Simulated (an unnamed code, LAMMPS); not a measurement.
# Ionic liquid MMIM+ FSI- with water at 450 K (134 atoms): a short ab initio trajectory, part 2 of 3

How do the atoms of ionic liquid MMIM+ FSI- with water at 450 K (134 atoms) move, and what local order do they keep?

unnamed code; Kohn-Sham DFT, PBEsol, PAW (set soft_2), plane waves.

The cell: 25 C, 15 N, 51 H, 10 S, 23 O and 10 F. The network of contacts between molecules at the start is that of the classical potential that made the cell. The functional has no dispersion term. The density was typed from a rule of thumb and may lie off the real one at this temperature. Only the Γ point is sampled, in a cell whose shortest periodic width is 12 Å.

So far. Step 3 (Single point at the start): Neighbours are counted within 1.34 Å (H-C), 1.21 Å (H-O), 1.77 Å (C-C), 1.79 Å (C-N), 1.93 Å (O-S), 2.02 Å (N-S), 1.98 Å (F-S).

### 4. Dynamics at 450 K

A Nosé–Hoover thermostat steers the temperature while disturbing the dynamics little. The time step is 0.5 fs, short enough for the stretching of bonds to hydrogen.

File input.yaml:

```yaml
crystal:
  lattice:
    - [11.75894, 0.0, 0.0]
    - [0.0, 11.75894, 0.0]
    - [0.0, 0.0, 11.75894]
  atoms:
    [... the 134 atom lines of step 3 ...]
kpoints:
  mp_grid: { grid: [1, 1, 1] }
hamiltonian:
  xc: pbesol
scf:
  occupations: { method: fixed }
output:
  forces: true
md:
  timestep: 0.5
  n_steps: 280
  ensemble: nvt_nose_hoover
  temperature: 450
  initial_velocities: maxwell_boltzmann
  seed: 2672
```

On the command line:

```bash
$ dft run input.yaml --threads 4 --pin off --max-ram 8192MiB --backend cpu --events-out ev --progress --plain --runs-dir out
```

Numbers of over 12 decimals in the logs are rounded to 6 here.

The log of the run:

```text
Warning: md: disabling space-group detection — thermal motion breaks the input geometry's symmetry, so no spatial operation reduces the k-mesh or symmetrises the density; time reversal is kept, so that k and −k are solved as one point where they differ and the mesh holds both, and exact exchange and, on two spinor components, a DFT+U term hold to it where the run has them: [...]
[...]
Crystal: 134 atoms, lattice volume = 1625.940 Å³
Basis set: ecut = 420 eV, 31799 PW (Γ), exchange–correlation on 160×160×160 points (8 copies of the dense FFT grid, shifted against one another)
Bands: 381, of which v1, the nominal top of the filled ones, is band 247 counted from 1 (246 counted from 0)
Symmetry: 1 space group operations
k-points: 1
[...]
SCF iter   1: F=—  HF=-42375.825526 eV  |F-HF|=—  |Δ(HF+E_count)|=         —  Δρ=9.25e-3  dr2=1.19e0  ethr=1.77e-3  ⟨swp⟩=5.0  Hψ=1307  notcnv=0  defer=129
[...]
SCF iter  11: F=-42375.529801 eV  HF=-42375.529801 eV  |F-HF|=4.10e-9  |Δ(HF+E_count)|=   1.13e-7  Δρ=1.56e-6  dr2=4.15e-8  ethr=2.02e-11  ⟨swp⟩=5.0  Hψ=1019  notcnv=0
SCF 1 converged in 11 iterations: F = -42375.529801 eV  dr2 = 4.15e-8
[...]
md step     0: t =     0.00 fs  T =   450.0 K  F+E_penalty+E_count = -42375.52980053 eV  E_kin = 7.736211 eV  conserved = -42367.79358959 eV  (11 SCF iters)
[... from here on, the SCF cycles and remarks between the steps are left out ...]
md step     1: t =     0.50 fs  T =   449.3 K  F+E_penalty+E_count = -42375.51574848 eV  E_kin = 7.724058 eV  conserved = -42367.79169012 eV  (9 SCF iters)
md step     2: t =     1.00 fs  T =   448.4 K  F+E_penalty+E_count = -42375.49774891 eV  E_kin = 7.708028 eV  conserved = -42367.78972127 eV  (9 SCF iters)
md step     3: t =     1.50 fs  T =   448.8 K  F+E_penalty+E_count = -42375.50510728 eV  E_kin = 7.716025 eV  conserved = -42367.78908463 eV  (9 SCF iters)
md step     4: t =     2.00 fs  T =   451.3 K  F+E_penalty+E_count = -42375.54794217 eV  E_kin = 7.758196 eV  conserved = -42367.78975184 eV  (9 SCF iters)
md step     5: t =     2.50 fs  T =   455.2 K  F+E_penalty+E_count = -42375.61694177 eV  E_kin = 7.826380 eV  conserved = -42367.79056851 eV  (5 SCF iters)
md step     6: t =     3.00 fs  T =   460.0 K  F+E_penalty+E_count = -42375.69897937 eV  E_kin = 7.908153 eV  conserved = -42367.79082977 eV  (4 SCF iters)
md step     7: t =     3.50 fs  T =   465.1 K  F+E_penalty+E_count = -42375.78748622 eV  E_kin = 7.996593 eV  conserved = -42367.79088523 eV  (4 SCF iters)
md step     8: t =     4.00 fs  T =   470.4 K  F+E_penalty+E_count = -42375.87876613 eV  E_kin = 8.087483 eV  conserved = -42367.79124932 eV  (4 SCF iters)
md step     9: t =     4.50 fs  T =   475.4 K  F+E_penalty+E_count = -42375.96553241 eV  E_kin = 8.173651 eV  conserved = -42367.79180303 eV  (4 SCF iters)
md step    10: t =     5.00 fs  T =   479.7 K  F+E_penalty+E_count = -42376.03876096 eV  E_kin = 8.246616 eV  conserved = -42367.79199819 eV  (9 SCF iters)
md step    11: t =     5.50 fs  T =   483.0 K  F+E_penalty+E_count = -42376.09544693 eV  E_kin = 8.303716 eV  conserved = -42367.79148890 eV  (5 SCF iters)
md step    12: t =     6.00 fs  T =   485.9 K  F+E_penalty+E_count = -42376.14345068 eV  E_kin = 8.352605 eV  conserved = -42367.79047639 eV  (4 SCF iters)
md step    13: t =     6.50 fs  T =   489.1 K  F+E_penalty+E_count = -42376.19830039 eV  E_kin = 8.408177 eV  conserved = -42367.78959246 eV  (4 SCF iters)
md step    14: t =     7.00 fs  T =   493.5 K  F+E_penalty+E_count = -42376.27376285 eV  E_kin = 8.483641 eV  conserved = -42367.78939183 eV  (5 SCF iters)
md step    15: t =     7.50 fs  T =   499.2 K  F+E_penalty+E_count = -42376.37363420 eV  E_kin = 8.582782 eV  conserved = -42367.78987948 eV  (5 SCF iters)
md step    16: t =     8.00 fs  T =   506.0 K  F+E_penalty+E_count = -42376.49131128 eV  E_kin = 8.699387 eV  conserved = -42367.79065754 eV  (4 SCF iters)
md step    17: t =     8.50 fs  T =   513.2 K  F+E_penalty+E_count = -42376.61530383 eV  E_kin = 8.822231 eV  conserved = -42367.79145395 eV  (4 SCF iters)
md step    18: t =     9.00 fs  T =   520.0 K  F+E_penalty+E_count = -42376.73339812 eV  E_kin = 8.939041 eV  conserved = -42367.79231929 eV  (4 SCF iters)
md step    19: t =     9.50 fs  T =   525.6 K  F+E_penalty+E_count = -42376.83258709 eV  E_kin = 9.036738 eV  conserved = -42367.79331662 eV  (4 SCF iters)
md step    20: t =    10.00 fs  T =   529.4 K  F+E_penalty+E_count = -42376.89897490 eV  E_kin = 9.101782 eV  conserved = -42367.79408480 eV  (9 SCF iters)
md step    21: t =    10.50 fs  T =   530.8 K  F+E_penalty+E_count = -42376.92341794 eV  E_kin = 9.125781 eV  conserved = -42367.79386999 eV  (5 SCF iters)
md step    22: t =    11.00 fs  T =   530.2 K  F+E_penalty+E_count = -42376.91190661 eV  E_kin = 9.115082 eV  conserved = -42367.79231725 eV  (4 SCF iters)
md step    23: t =    11.50 fs  T =   529.0 K  F+E_penalty+E_count = -42376.88948689 eV  E_kin = 9.093901 eV  conserved = -42367.79025697 eV  (4 SCF iters)
[...]
md step   273: t =   136.50 fs  T =   505.8 K  F+E_penalty+E_count = -42378.20766751 eV  E_kin = 8.695851 eV  conserved = -42367.79887842 eV  (4 SCF iters)
md step   274: t =   137.00 fs  T =   505.5 K  F+E_penalty+E_count = -42378.20698480 eV  E_kin = 8.690395 eV  conserved = -42367.79794981 eV  (5 SCF iters)
md step   275: t =   137.50 fs  T =   501.8 K  F+E_penalty+E_count = -42378.14641077 eV  E_kin = 8.626184 eV  conserved = -42367.79591991 eV  (5 SCF iters)
md step   276: t =   138.00 fs  T =   496.5 K  F+E_penalty+E_count = -42378.05870900 eV  E_kin = 8.535155 eV  conserved = -42367.79364483 eV  (4 SCF iters)
md step   277: t =   138.50 fs  T =   491.7 K  F+E_penalty+E_count = -42377.98051171 eV  E_kin = 8.453078 eV  conserved = -42367.79199759 eV  (4 SCF iters)
md step   278: t =   139.00 fs  T =   489.0 K  F+E_penalty+E_count = -42377.93856947 eV  E_kin = 8.406121 eV  conserved = -42367.79154960 eV  (4 SCF iters)
md step   279: t =   139.50 fs  T =   488.7 K  F+E_penalty+E_count = -42377.94059259 eV  E_kin = 8.401832 eV  conserved = -42367.79243924 eV  (4 SCF iters)
md step   280: t =   140.00 fs  T =   490.2 K  F+E_penalty+E_count = -42377.97317578 eV  E_kin = 8.427204 eV  conserved = -42367.79424500 eV  (9 SCF iters)
SCF converged after 9 iterations
Free energy (F): -42377.973176 eV
[...]
Internal energy: -42377.973176 eV  (E = F + TS)
E sigma→0 (E₀):  -42377.973176 eV
Fermi energy:    -0.099213 eV
[...]
--- Forces (eV/Å), atoms counted from 1 ---
  atom   1  C      1.43265424    -1.72065400     0.36629952
  atom   2  N     -0.20034797    -1.18339912     0.84397137
  atom   3  C     -0.48011234     0.15988620    -0.96136826
  atom   4  C      0.67029412    -0.45579984     2.29754935
  atom   5  N     -1.13861106     1.35423725    -0.40459006
  atom   6  C      0.37140483    -0.17100947    -3.32988422
  atom   7  C     -0.15299342     0.39222203    -0.38444614
  atom   8  H     -0.27152121     0.56295245    -0.79059986
  atom   9  H      0.12750920     1.97862696    -0.01542638
  atom  10  H     -0.83862397    -0.04330914     0.20385351
  atom  11  H     -0.53386426    -0.42305757     0.09229959
  atom  12  H      1.03269705     0.51808062    -1.07382874
  atom  13  H      0.21733217    -0.40194279     1.29294306
  atom  14  H      0.08318158    -0.28213423     0.50497123
[...]
atom 133  H      1.02479321    -0.23256348    -0.27119716
  atom 134  H     -0.48109314     0.68587108    -0.22295722
  max |Σ_I F_I| component: 1.86e-5 eV/Å
--- MD trajectory: 280 steps, t = 0.0 → 140.0 fs ---
  final state: T = 490.2 K   F+E_penalty+E_count = -42377.97317578 eV   E_kin = 8.427204 eV
  conserved energy: peak-to-peak 1.199e-2 eV (8.945e-5 eV/atom) over 140.0 fs
```

Run time: 31 min. Hardware: 4 threads of Arm Neoverse V2, shared host; peak memory 1.9 GiB; 2 h of CPU time.

The program notes that it switched symmetry off.

Rows from the run:

```tsv
time (fs)	T (K)	potential (meV/atom)	conserved (meV/atom)
0.0	450	0.0	0.00
9.5	526	-9.7	0.00
18.5	540	-11.7	0.01
28.0	497	-6.6	0.02
37.5	546	-13.4	0.01
46.5	590	-19.9	0.00
56.0	485	-7.7	0.00
65.5	521	-13.5	0.01
74.5	515	-14.1	-0.01
84.0	463	-8.7	-0.02
93.5	507	-15.7	-0.01
102.5	472	-12.3	0.01
112.0	470	-13.0	0.02
121.5	514	-19.7	-0.02
130.5	488	-17.1	-0.02
140.0	490	-18.2	0.00
```

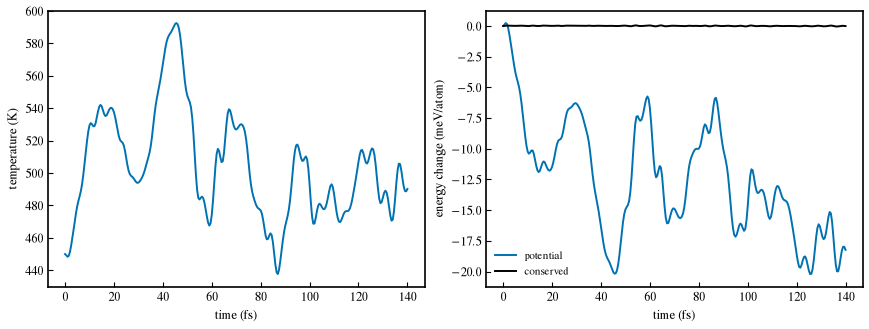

Temperature and energies against time.

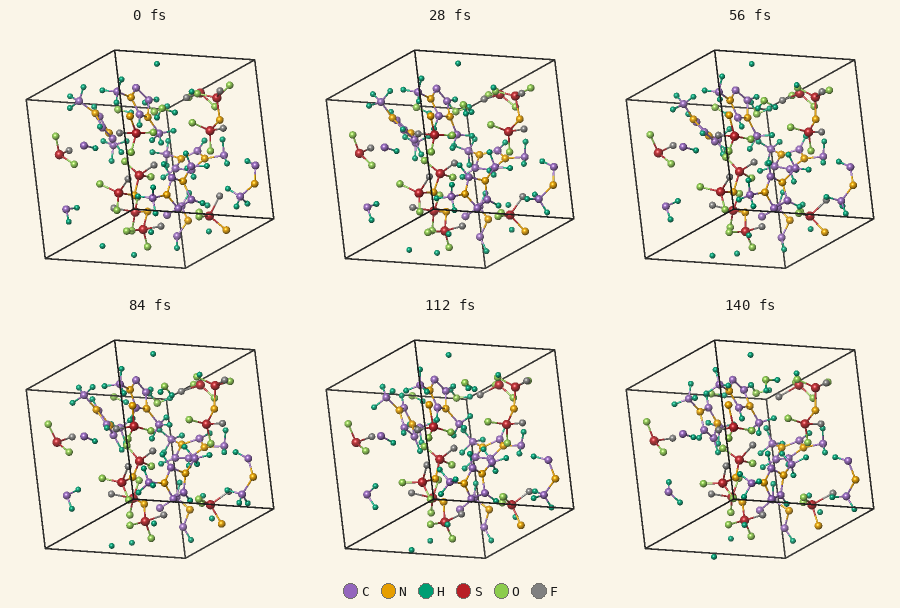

6 frames of the run. Bonds to atoms that aren't drawn are left out.

Mean square displacement from the first frame to the last: C 0.46 Å², N 0.25 Å², H 1.7 Å², S 0.16 Å², O 0.61 Å², F 0.61 Å².

The mean square displacement by time lag:

```tsv
time lag (fs)	C (Å²)	F (Å²)	H (Å²)	N (Å²)	O (Å²)	S (Å²)
10	0.00803	0.00767	0.0601	0.00936	0.00875	0.00384
20	0.0231	0.0267	0.132	0.0256	0.0294	0.0105
30	0.0416	0.0513	0.206	0.0412	0.0584	0.0172
40	0.0638	0.0792	0.296	0.0536	0.0944	0.0242
50	0.0890	0.112	0.400	0.0640	0.134	0.0321
60	0.117	0.150	0.531	0.0812	0.178	0.0437
70	0.148	0.193	0.667	0.105	0.227	0.0581
```

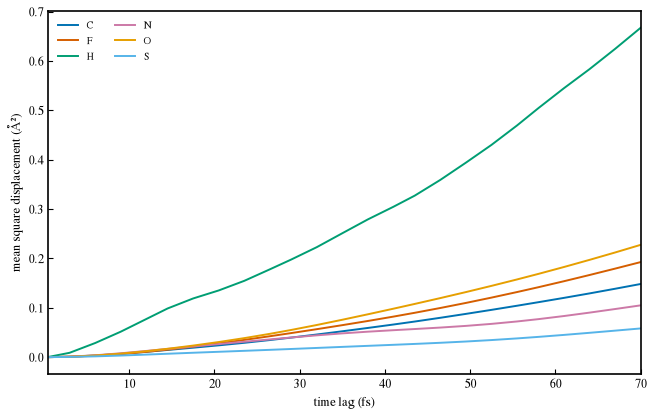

Mean square displacement, plotted against time lag.

The drift taken off is the plain mean over atoms, not the centre of mass, so with hydrogen in the cell the heavy atoms' values at short lags are too large.

Over the second half of 140 fs the temperature averages 488 K with swings of 21 K r.m.s. The conserved energy stays within 0.089 meV/atom, peak to peak. From first frame to last H has the largest mean square displacement, 1.7 Å² at the end; the farthest move is 2.92 Å. The run spans 0.14 ps, too short for its means to be equilibrium values.

### 5. Structure statistics late in the run

The g(r) is a mean over the second half; what follows it is taken at the last frame.

Bonds before and after, by the cutoffs listed below:

```tsv
pair	bonds before	bonds after	mean before (Å)	mean after (Å)	spread before (Å)	spread after (Å)
H-C	45	45	1.095	1.099	0.030	0.034
H-O	6	6	1.000	0.980	0.000	0.021
C-C	5	5	1.370	1.351	0.023	0.020
C-N	30	30	1.388	1.405	0.057	0.061
O-S	20	20	1.447	1.439	0.028	0.029
N-S	10	10	1.573	1.571	0.028	0.029
F-S	10	10	1.595	1.622	0.036	0.054
```

Density 1.47 g/cm³, 12.13 Å³ an atom.

Mean of 14 frames. g(r), total and by pair (bins of 0.2 Å):

```tsv
r (Å)	total	H-H	H-C	H-O	H-N	H-F	H-S
0.90	0.37	0.00	0.00	2.83	0.00	0.00	0.00
1.10	2.76	0.00	18.90	0.60	0.00	0.00	0.00
1.30	0.89	0.02	0.05	0.00	0.00	0.00	0.00
1.50	1.49	0.51	0.00	0.00	0.00	0.00	0.00
1.70	0.68	2.71	0.00	0.14	0.00	0.00	0.00
1.90	0.42	2.08	0.00	0.70	0.37	0.00	0.00
2.10	1.02	0.31	0.31	0.51	7.88	0.26	0.00
2.30	0.84	0.66	0.75	0.90	1.16	0.94	0.00
2.50	1.09	0.91	0.49	0.99	0.03	1.02	0.00
2.70	0.66	1.07	1.23	0.91	0.08	1.02	0.32
2.90	0.79	1.04	1.84	0.96	0.11	1.03	0.49
3.10	0.86	0.93	1.41	1.11	0.31	1.09	1.19
3.30	1.16	1.01	2.21	1.12	1.19	0.81	1.14
3.50	0.91	1.10	0.71	1.07	0.67	0.96	1.05
3.70	1.02	1.03	0.79	1.21	0.93	1.03	1.25
3.90	1.06	1.08	1.08	1.01	1.26	1.12	1.15
4.10	1.04	0.91	1.04	0.97	1.63	1.11	1.16
4.30	1.04	1.08	1.10	1.07	1.29	0.87	1.12
4.50	0.99	0.90	0.82	1.02	1.13	1.00	1.25
4.70	1.00	0.84	0.98	0.86	1.09	1.09	1.06
4.90	1.04	0.95	0.95	1.01	0.98	0.82	1.23
5.10	1.00	0.96	0.94	0.99	1.05	0.95	1.06
5.30	0.98	1.06	0.80	1.06	1.02	1.08	1.19
5.50	1.01	0.98	0.92	1.02	0.92	1.19	1.19
5.70	1.04	1.02	0.90	1.00	0.83	1.17	1.16
```

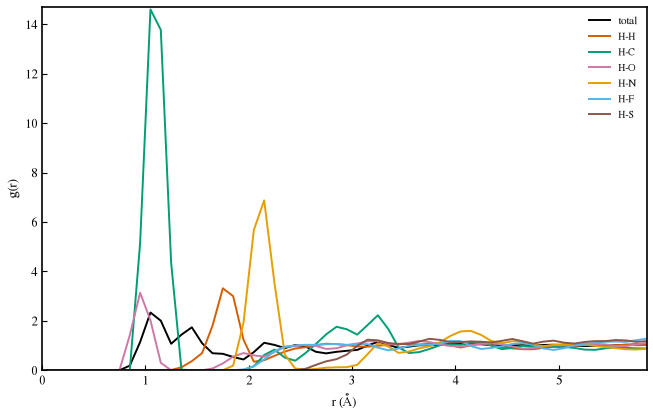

Pair distribution functions, lightly smoothed.

Bonds by pair of elements; cutoffs follow the first minimum of g(r), held within bounds set by covalent radii, and pairs that aren't listed don't count as bonded:

```tsv
pair A-B	cutoff (Å)	bonds	mean length (Å)	spread (Å)	shortest (Å)	B about A	A about B
H-C	1.34	45	1.10	0.034	1.01	0.882	1.8
H-O	1.21	6	0.98	0.021	0.946	0.118	0.261
C-C	1.82	5	1.35	0.02	1.32	0.4	0.4
C-N	1.79	30	1.41	0.061	1.3	1.2	2
O-S	1.88	20	1.44	0.029	1.38	0.87	2
N-S	2.08	10	1.57	0.029	1.52	0.667	1
F-S	1.98	10	1.62	0.054	1.55	1	1
```

How many atoms have how many bonded neighbours:

```tsv
element	mean	1	2	3	4
C	3.4	0	0	15	10
F	1	10	0	0	0
H	1	51	0	0	0
N	2.67	0	5	10	0
O	1.13	20	3	0	0
S	4	0	0	0	10
```

Bond angles, per cent of each kind in bins of 5°:

```tsv
angle (°)	H-C-N	H-C-H	C-N-C	F-S-O	N-S-O
95–100	0.0	3.3	0.0	20.0	0.0
100–105	14.0	20.0	3.3	45.0	15.0
105–110	20.0	30.0	30.0	25.0	20.0
110–115	20.0	26.7	0.0	10.0	55.0
115–120	14.0	20.0	6.7	0.0	5.0
120–125	14.0	0.0	30.0	0.0	5.0
125–130	16.0	0.0	23.3	0.0	0.0
130–135	2.0	0.0	6.7	0.0	0.0
```

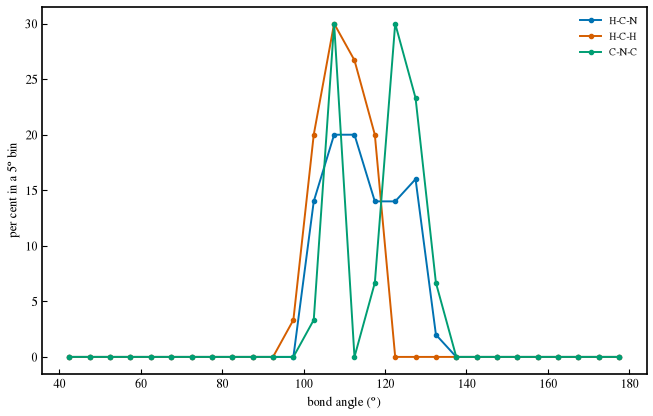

Distributions of the most common bond angles.

Bond angles (no mean is given where the spread exceeds 20°):

```tsv
angle	count	mean (°)	spread (°)
H-C-N	50	115	8.5
H-C-H	30	109	5
C-N-C	30	119	9.3
F-S-O	20	103	4.2
N-S-O	20	112	4.9
```

Bond length by coordination (bonds to H left out):

```tsv
element	coordination	atoms	mean bond length (Å)
C	3	15	1.36
C	4	10	1.48
N	2	5	1.57
N	3	10	1.41
O	1	20	1.44
```

Rings of the network by King's shortest-path rule, up to 12 atoms, one path for each pair of neighbours; H, halogens, alkali and alkaline-earth atoms are left out, and the last column divides by all other atoms, bonded or not:

```tsv
ring size (atoms)	rings	per network atom
5	5	0.068
```

By these cutoffs 60 % of C atoms have 3, all F atoms have 1, all H atoms have 1 and 67 % of N atoms have 3 bonded neighbours. The H-C-N angle averages 115° with a spread of 8°. All rings counted have 5 atoms.

(Continued in part 3 of 3.)

[Logs are printed without paths, hosts, clocks, repeated set-up lines and the standing remarks that a program may print on its own settings, such as how far it seeks lower states.]

[Hosts, paths, dates, database ids (printed as entryN), source tags and the programs' standing remarks are cut or masked in the printed files.]
